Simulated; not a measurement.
BSiH6Cl: several calculations on one system

**1. Relaxation**

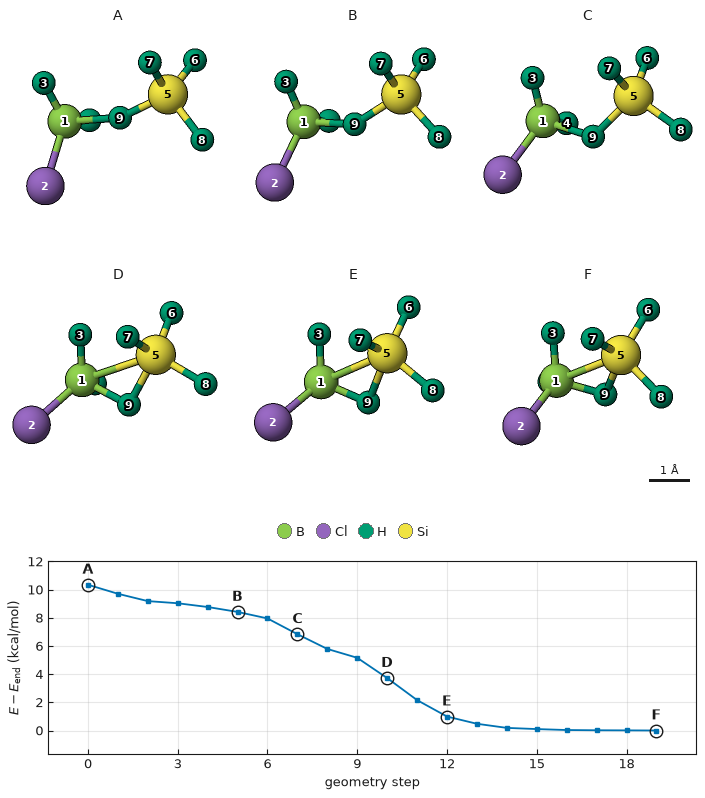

Frames of a relaxation of BSiH6Cl, marked on the history of the run. A ball-and-stick model, seen at a tilt.

The run was meant to prepare an end point of a later path (reaction) calculation, from a guessed geometry; whether the relaxed structure still is that end point isn't judged here.

Method: RKS LDA/def2-SVP. Settings: no spin polarisation; force threshold 0.03 eV/Å; at most 50 steps.

> What happens along the run?

H9 moves most after the best rigid fit: 1.04 Å. Largest moves by element: H 1.04 Å, Cl 0.86 Å, B 0.60 Å, Si 0.46 Å. Some distances before and after: H3–Si5 3.338 → 2.015 Å, B1–Si5 3.140 → 2.127 Å, Cl2–Si5 3.990 → 3.094 Å, B1–H9 1.705 → 1.294 Å. Bond angles that change, for instance: H7–Si5–H9 107.6° → 134.4°, H8–Si5–H9 106.8° → 86.9°, H3–B1–H4 124.3° → 105.3°. After 19 geometry steps the energy has fallen by 10.4 kcal/mol. The largest force component goes from 1.2 to 0.02 eV/Å. From step 0 to 5: H3 moves most (0.20 Å), energy −1.93 kcal/mol. From step 5 to 7: H9 moves most (0.33 Å), energy −1.58 kcal/mol. From step 7 to 10: H3 moves most (0.46 Å), energy −3.11 kcal/mol. From step 10 to 12: Cl2 moves most (0.37 Å), energy −2.73 kcal/mol. From step 12 to 19: Cl2 moves most (0.37 Å), energy −0.99 kcal/mol.

```tsv
step	E − E(0), kcal/mol	largest force component, eV/Å
0	0.00	1.2099
1	-0.64	0.7276
2	-1.16	0.7470
3	-1.31	0.5953
4	-1.58	0.3292
5	-1.93	0.0850
6	-2.39	0.5040
7	-3.51	0.3793
8	-4.56	0.2451
9	-5.19	0.5896
10	-6.63	0.4813
11	-8.19	0.6260
12	-9.36	0.3351
13	-9.87	0.2120
14	-10.16	0.1535
15	-10.25	0.1119
16	-10.32	0.0716
17	-10.33	0.0585
18	-10.34	0.0474
19	-10.35	0.0198
```

**2. Relaxation**

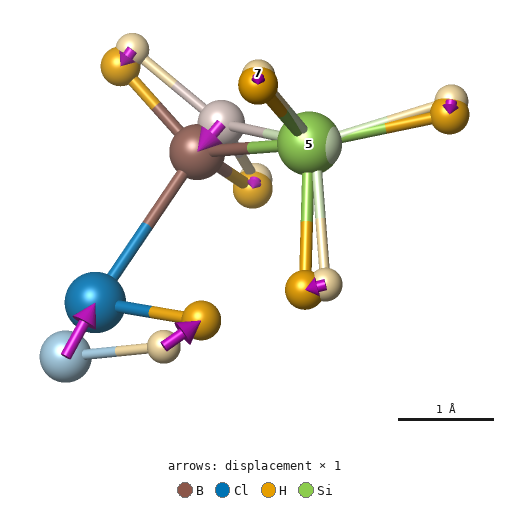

A relaxation of BSiH$_{6}$Cl. The starting structure is drawn faded, the final one solid; purple arrows show the displacements, at their true length. The two geometries are superimposed by the best rigid fit.

A ball-and-stick model, seen from a free direction.

The run was meant to prepare an end point of a later path (reaction) calculation, from a guessed geometry; whether the relaxed structure still is that end point isn't judged here.

Level of theory: RKS LDA/def2-SVP. Set-up: no spin polarisation; force threshold 0.03 eV/Å; at most 50 steps.

**Describe the change and its energy.**

The energy falls by 51.7 kJ/mol in 9 accepted moves (10 points after the start). The largest force component goes from 0.92 to 0.0096 eV/Å. The line search rejected the trial step at point 4 of the run, counted from 0. The largest move after the best rigid fit is that of the Cl atom, 0.66 Å. By element the largest moves are Cl 0.66 Å, H 0.49 Å, B 0.39 Å, Si 0.07 Å. Among the contacts that change: B–Cl 3.046 → 2.011 Å, Cl–Si 3.570 → 2.975 Å, H–Si 2.662 → 2.184 Å, Cl–H 1.344 → 1.433 Å. New bonds form, among them: B–Cl (3.05 → 2.01 Å). Among the angles between lasting bonds that change: B–Si–H 111.3° → 98.5°, B–Si–H 111.6° → 123.5°, H–B–Si 120.7° → 113.3°. Cost: 12 s on 1 thread of Intel(R) Xeon(R) Platinum 8488C (Sapphire Rapids), on a shared host, peak memory 0.15 GiB.

**3. Path**

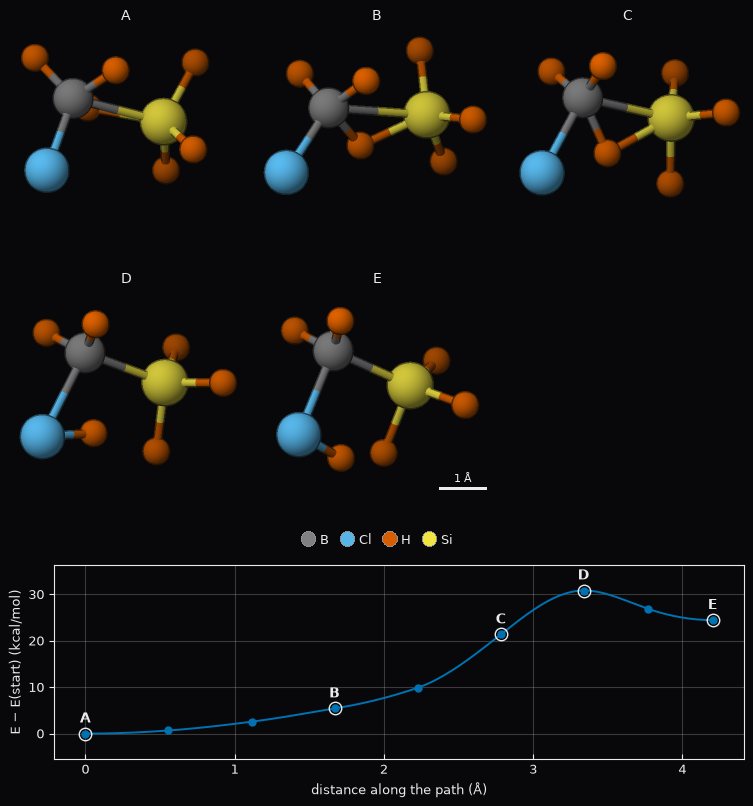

A search for the minimum-energy path of BSiH₆Cl by the nudged elastic band. Images are numbered from 0 (start) to 8 (end). Frames A to E are images 0, 3, 5, 6, 8. Style: ball-and-stick. Shown at a tilt.

The calculation used RKS LDA/def2-SVP. Run with 7 movable images; climbing image; force threshold 0.03 eV/Å; iteration limit 60; starting path through a guess of the saddle point.

**Read off the barrier and say what moves.**

The energy climbs by 30.8 kcal/mol to image 6 and then falls by 6.4 kcal/mol, so the end point sits at +24.4 kcal/mol. Forming: Cl–H (2.57 → 1.43 Å). The band converged in 16 iterations. The largest component of the band force went from 7.4 to 0.027 eV/Å. The climbing image converged on the top of the path. Its vibrational analysis gives one imaginary mode (652i cm⁻¹), as a transition state must have.
